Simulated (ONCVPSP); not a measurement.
Pseudopotential generation, with input and output: Ni

System: nickel (Ni, Z = 28), core [Ne], reference valence 3s2 3p6 3d9 4s1, valence charge 18.
Method: ONCV potential, PBE, scalar-relativistic, made with ONCVPSP 4.0.1.

### The input
```
# ATOM AND REFERENCE CONFIGURATION
# atsym  z   nc   nv     iexc    psfile
  Ni 28.00    3    4        4      upf
#
#   n    l    f
    1    0    2.00
    2    0    2.00
    2    1    6.00
    3    0    2.00
    3    1    6.00
    3    2    9.00
    4    0    1.00
#
# PSEUDOPOTENTIAL AND OPTIMIZATION
# lmax
    2
#
#   l,   rc,      ep,       ncon, nbas, qcut
    0    1.10    0.00    4    7   12.60
    1    1.05    0.00    4    7   11.20
    2    0.85    0.00    4    8   11.90
#
# LOCAL POTENTIAL
# lloc, lpopt,  rc(5),   dvloc0
    2    5    0.85    0.00
#
# VANDERBILT-KLEINMAN-BYLANDER PROJECTORs
# l, nproj, debl
    0    2    2.00
    1    2    3.20
    2    0    2.20
#
# MODEL CORE CHARGE
# icmod, fcfact, rcfact
    1    0.45    0.00
#
# LOG DERIVATIVE ANALYSIS
# epsh1, epsh2, depsh
   -5.00    5.00    0.04
#
# OUTPUT GRID
# rlmax, drl
    6.00    0.01
#
# TEST CONFIGURATIONS
# ncnf
    4
# nvcnf
#   n    l    f
    4
    3    0    2.00
    3    1    6.00
    3    2    8.00
    4    0    2.00
#
    4
    3    0    2.00
    3    1    6.00
    3    2    8.00
    4    0    1.00
#
    4
    3    0    2.00
    3    1    6.00
    3    2    8.00
    4    0    0.00
#
    4
    3    0    2.00
    3    1    6.00
    3    2    6.00
    4    0    0.00
#
```

Hardware: 1 CPU thread, shared host.

Run as:
```bash
oncvpsp.x < Ni.dat > Ni.out
```

### Output (extracts)
```
ONCVPSP  (Optimized Norm-Conservinng Vanderbilt PSeudopotential)
scalar-relativistic version 4.0.1

#   n    l    f        energy (Ha)
    1    0    2.00    -3.0161056E+02
    2    0    2.00    -3.5877781E+01
    2    1    6.00    -3.0839746E+01
    3    0    2.00    -3.8957540E+00
    3    1    6.00    -2.4427386E+00
    3    2    9.00    -1.7070397E-01
    4    0    1.00    -1.6510629E-01

Reference configufation results
  iterations    33
  all-electron total energy (Ha)   -1.52059584D+03

Begin loop to  construct optimized pseudo wave functions
and semi-local pseudopoentials for all angular momenta

Calculating optimized projector #   1

 for l=   0

    Fraction of norm inside rc  0.894194
    Optimizing pswf for qcut=  12.61 a_B^-1,  ecut=  79.51 Ha
    Residual kinetic energy error=  3.32D-07 Ha

    Energy error per electron        Cutoff
         Ha          eV             Ha
         0.01000     0.27211       40.01
         0.00100     0.02721       51.64
         0.00010     0.00272       61.01
         0.00001     0.00027       68.38

Calculating optimized projector #   2

 for l=   0

    Fraction of norm inside rc  0.024343
    Optimizing pswf for qcut=  12.61 a_B^-1,  ecut=  79.51 Ha
    Residual kinetic energy error=  7.37D-08 Ha

    Energy error per electron        Cutoff
         Ha          eV             Ha
         0.01000     0.27211       23.79
         0.00100     0.02721       41.46
         0.00010     0.00272       54.17
         0.00001     0.00027       64.05

   Wellstate for l =  1  n =  4
     eigenvalue =   0.7573
     asymptotic potential =   1.2573
     half-point radius =  2.2103

Calculating optimized projector #   1

 for l=   1

    Fraction of norm inside rc  0.817146
    Optimizing pswf for qcut=  11.20 a_B^-1,  ecut=  62.68 Ha
    Residual kinetic energy error=  3.87D-07 Ha

    Energy error per electron        Cutoff
         Ha          eV             Ha
         0.01000     0.27211       32.55
         0.00100     0.02721       41.45
         0.00010     0.00272       49.16
         0.00001     0.00027       55.30

Calculating optimized projector #   2

 for l=   1

    Fraction of norm inside rc  0.067544
    Optimizing pswf for qcut=  11.20 a_B^-1,  ecut=  62.68 Ha
    Residual kinetic energy error=  1.48D-06 Ha

    Energy error per electron        Cutoff
         Ha          eV             Ha
         0.01000     0.27211       26.84
         0.00100     0.02721       36.49
         0.00010     0.00272       44.18
         0.00001     0.00027       50.92

Calculating optimized projector #   1

 for l=   2

    Fraction of norm inside rc  0.451665
    Optimizing pswf for qcut=  11.89 a_B^-1,  ecut=  70.67 Ha
    Residual kinetic energy error=  1.58D-02 Ha

    Energy error per electron        Cutoff
         Ha          eV             Ha
         0.01000     0.27211       77.04
         0.00100     0.02721      295.09
         0.00010     0.00272      347.94

Construct Vanderbilt / Kleinmman-Bylander projectors

B matrix Hermiticity error, ll=   0
   1   2    3.7084E-04

  Orthonormal projector coefficients -6.5447E+01  1.9664E+01

B matrix Hermiticity error, ll=   1
   1   2    5.0187E-04

  Orthonormal projector coefficients -1.3087E+01  1.2729E+01

Model core correction analysis
  based on d2Exc/dn_idn_j

d2excae - all-electron derivatives

   -4.202545D-02   -3.828896D-02   -2.469167D-02   -1.059532D-03
   -3.845688D-02   -3.609928D-02   -2.346523D-02   -9.221919D-04
   -2.523909D-02   -2.390384D-02   -1.770722D-02   -5.667824D-04
   -1.202962D-03   -1.079338D-03   -7.044626D-04   -4.740066D-05

d2excps - pseudofunction derivatives with no core correction

   -4.288442D-02   -3.939972D-02   -2.740105D-02   -1.155936D-03
   -3.956748D-02   -3.694224D-02   -2.610076D-02   -9.945083D-04
   -2.794853D-02   -2.653931D-02   -1.930272D-02   -6.755329D-04
   -1.299252D-03   -1.151621D-03   -8.132488D-04   -5.352831D-05

rms 2nd derivative error    1.480866E-03

Polynomial model core charge

d2excps - pseudofunction derivatives with core correction

   -3.896703D-02   -3.687850D-02   -2.644026D-02   -9.367744D-04
   -3.704621D-02   -3.520045D-02   -2.534450D-02   -8.510897D-04
   -2.698751D-02   -2.578296D-02   -1.891514D-02   -6.178349D-04
   -1.080161D-03   -1.008174D-03   -7.555303D-04   -4.162597D-05

rms 2nd derivative error    1.342179E-03

Pseudoatom total energy -169.727922

Diagnostic tests using Vanderbilt-Kleinman-Bylander pseudopotentials
  1 or more projectors used as specified by nproj input data

   l    rcore       rmatch      e in        delta e   norm test  slope test

   0   1.1027788   1.1362616  -3.8957540   0.0000107   1.0001591   1.0001610
   0   1.1027788   1.1362616  -0.1651063   0.0000072   1.0000810   1.0000651

   1   1.0512465   1.0831647  -2.4427386  -0.0000415   1.0002342   1.0002539
   1   1.0512465   1.0831647   0.7572614  -0.0000218   1.0003400   1.0003400

   2   0.8526587   0.8785473  -0.1707040   0.0000180   1.0000114   0.9999914

 Testing for bound ghosts
   n   l    E NL Schr. Eq   E Basis Diag.   E Cutoff

       0                      -39.764909    155.75  WARNING - GHOST(-)
   1   0       -3.895743       -3.884955    155.75
   2   0       -0.165099        0.155784    155.75

   2   1       -2.442780       -2.436604    201.68

 Testing for highly-localized positive-energy ghosts
       l    <radius>/rc     E Basis Diag.   E Cutoff

Test configuration 0

   n   l     f        eae           eps        diff
   1   0  2.0000 -301.61056432
   2   0  2.0000  -35.87778085
   2   1  6.0000  -30.83974589
   3   0  2.0000   -3.89575397   -3.89574329    1.07D-05
   3   1  6.0000   -2.44273859   -2.44278005   -4.15D-05
   3   2  9.0000   -0.17070397   -0.17068596    1.80D-05
   4   0  1.0000   -0.16510629   -0.16509909    7.20D-06

    Total energies and differences
      AE_ref= -1.52059584D+03  AE_tst= -1.52059584D+03  dif=  0.00D+00
      PS_ref= -1.69727922D+02  PS_tst= -1.69727922D+02  dif= -1.31D-12
      PSP excitation error=  1.31D-12

Test configuration 1

   n   l     f        eae           eps        diff
   1   0  2.0000 -301.79302479
   2   0  2.0000  -36.08165790
   2   1  6.0000  -31.04152425
   3   0  2.0000   -4.08135507   -4.08251225   -1.16D-03
   3   1  6.0000   -2.62346029   -2.62465785   -1.20D-03
   3   2  8.0000   -0.32611809   -0.32635248   -2.34D-04
   4   0  2.0000   -0.20737762   -0.20739267   -1.51D-05

    Total energies and differences
      AE_ref= -1.52059584D+03  AE_tst= -1.52053716D+03  dif=  5.87D-02
      PS_ref= -1.69727922D+02  PS_tst= -1.69669209D+02  dif=  5.87D-02
      PSP excitation error= -3.86D-05

Test configuration 2

   n   l     f        eae           eps        diff
   1   0  2.0000 -302.12970706
   2   0  2.0000  -36.41105929
   2   1  6.0000  -31.37153017
   3   0  2.0000   -4.41610021   -4.41710359   -1.00D-03
   3   1  6.0000   -2.95872329   -2.95975120   -1.03D-03
   3   2  8.0000   -0.65871516   -0.65903777   -3.23D-04
   4   0  1.0000   -0.48450941   -0.48452552   -1.61D-05

    Total energies and differences
      AE_ref= -1.52059584D+03  AE_tst= -1.52019455D+03  dif=  4.01D-01
      PS_ref= -1.69727922D+02  PS_tst= -1.69326545D+02  dif=  4.01D-01
      PSP excitation error= -9.21D-05

Test configuration 3

   n   l     f        eae           eps        diff
   1   0  2.0000 -302.52322818
   2   0  2.0000  -36.79354193
   2   1  6.0000  -31.75492161
   3   0  2.0000   -4.80484065   -4.80570853   -8.68D-04
   3   1  6.0000   -3.34774717   -3.34858954   -8.42D-04
   3   2  8.0000   -1.04241554   -1.04289163   -4.76D-04

    Total energies and differences
      AE_ref= -1.52059584D+03  AE_tst= -1.51955692D+03  dif=  1.04D+00
      PS_ref= -1.69727922D+02  PS_tst= -1.68688845D+02  dif=  1.04D+00
      PSP excitation error= -1.61D-04

Test configuration 4

psatom: WARNING lschvkbb convergence error n,l,iter=   3   2   3
ea(ii),et,emin,emax -1.706860E-01 -1.877546E-01 -1.877546E-01 -1.877546E-01
run_config: WARNING for fully non-local PS atom, stg. 1
 WARNING no output for configuration 5
```

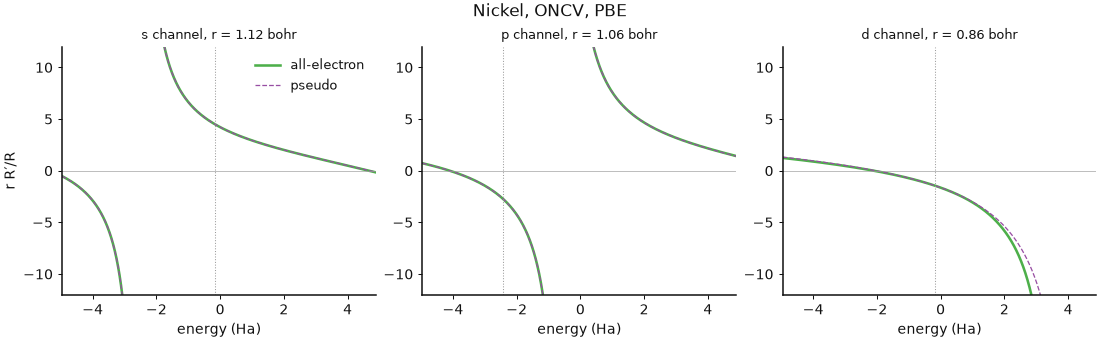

**Figure 1.** Logarithmic derivatives r R′/R at the test radius against energy, all-electron atom (solid) and pseudo-atom (dashed). Here R(r) is the radial function. The dotted line marks the reference energy of the channel. Not drawn: f: not judged.

- Ghost states: the plot shows none: pseudo and all-electron curves have the same branches in all channels drawn. The separate test gives: GHOST(-) flagged for s at -1082.1 eV; no localised positive-energy state flagged. The bound ghosts lie below the range of the plot.
- Zeros of the logarithmic derivative: s: all-electron 4.7 Ha, pseudo 4.7 Ha; p: all-electron -4.1 Ha, pseudo -4.1 Ha; d: all-electron -2.1 Ha, pseudo -2.1 Ha.

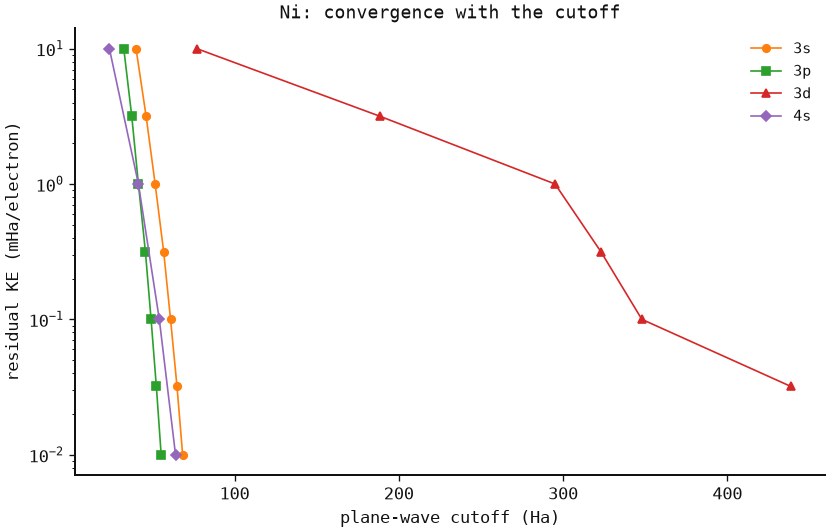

**Figure 2.** Residual kinetic energy of the pseudo-waves (the first of each channel, and further valence shells) beyond the plane-wave cutoff, as the generator prints it.

- Hardest wave at 1 mHa per electron: 3d, with rc = 0.85 bohr and qcut = 11.9 1/bohr. The optimisation minimises, but can't always remove, the kinetic energy above qcut²/2 = 70.8 Ha, and a larger rc would as a rule soften the wave at some cost in transferability.
- Cutoffs for 1 mHa per electron: 3d: 295 Ha; 3s: 52 Ha; 4s: 41 Ha; 3p: 41 Ha.
- Cutoffs for the occupied states: 295 Ha for 1 mHa and 348 Ha for 0.1 mHa per electron. The first is set by 3d. The potential isn't sound: its ghost test gives GHOST(-) flagged for s at -1082.1 eV; no localised positive-energy state flagged.

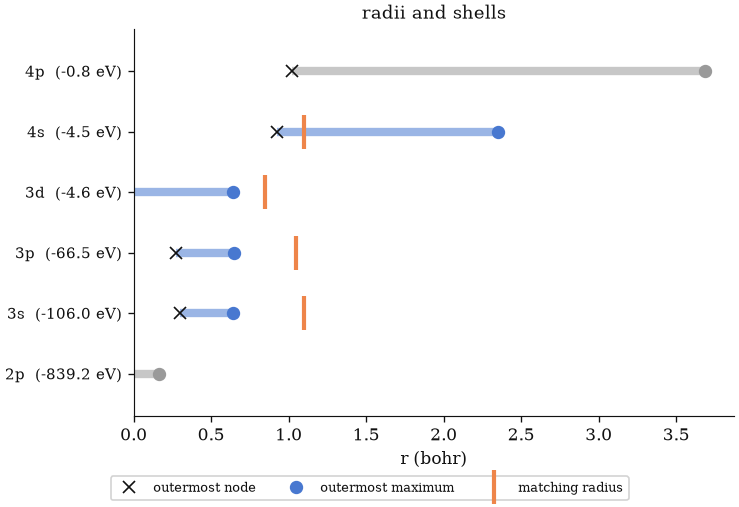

**Figure 3.** Outer shells of the all-electron reference atom: each bar runs from the outermost node (or the nucleus) to the outermost maximum of u(r); the tick is the radius chosen for the pseudo-wave. Shells without a tick have no pseudo-wave of their own. Levels, nodes and maxima are from ld1.x, scalar-relativistic.

- Radii against the shells: 3s: 1.10 bohr, outside the maximum; 3p: 1.05 bohr, outside the maximum; 3d: 0.85 bohr, outside the maximum; 4s: 1.10 bohr, between node and maximum.

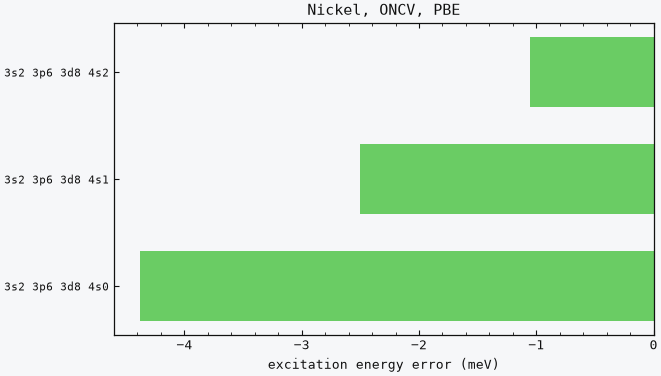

**Figure 4.** Errors, all-electron minus pseudo, of the energies of valence configurations relative to the unpolarised reference 3s2 3p6 3d9 4s1. Not all tests gave a result: 1 of 4 tests not solved.

- Worst configuration: 3s2 3p6 3d8 4s0 (charge +2): the error is -4.4 meV on an all-electron energy of +28.27 eV relative to the reference, or 0.015 %.
- Configurations within 10 meV and within 50 meV: 3 and 3 of 3.
- Errors in meV: 3s2 3p6 3d8 4s2: -1.1; 3s2 3p6 3d8 4s1: -2.5; 3s2 3p6 3d8 4s0: -4.4.

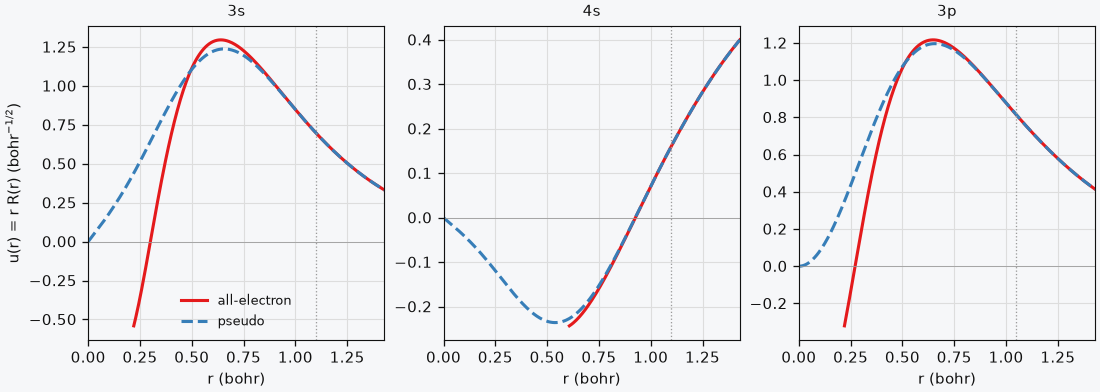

**Figure 5.** Pseudo-waves (dashed) against the all-electron radial functions (solid). Dotted lines mark the matching radii. The innermost oscillations of some all-electron curves aren't drawn. Pseudo-waves: 3s has no node; 4s has a node at about 0.9 bohr; 3p has no node. A node in 4s is expected, since a lower shell of the same l is also in the valence and the two must stay orthogonal.

### Summary

- outcome: generated, with a ghost state
- cutoffs needed: 295 Ha and 348 Ha (the cutoffs at which the residual kinetic energy of the hardest occupied pseudo-wave falls to 1 and 0.1 mHa per electron)
- ghost test: GHOST(-) flagged for s at -1082.1 eV; no localised positive-energy state flagged
- configuration tests: 1 of 4 tests not solved
- rms error of d²Exc/dni dnj: 1.48 mHa without and 1.34 mHa with the model core
- largest excitation error among the tests solved: -4.4 meV (all-electron minus pseudo) for 3s2 3p6 3d8 4s0
- range over which the phases arctan(r R′/R) at the test radius agree within 0.05 rad (a looser test near the poles than one of phase shifts): s: over the whole range computed; p: over the whole range computed; d: over the whole range computed; f: not judged, local potential alone
- wall time: 2.5 s

### Remarks

The potential has a bound ghost state, so it can't be used as it stands. Warnings of the program, in the generation or the tests: psatom: WARNING lschvkbb convergence error n,l,iter= 3 2 3.
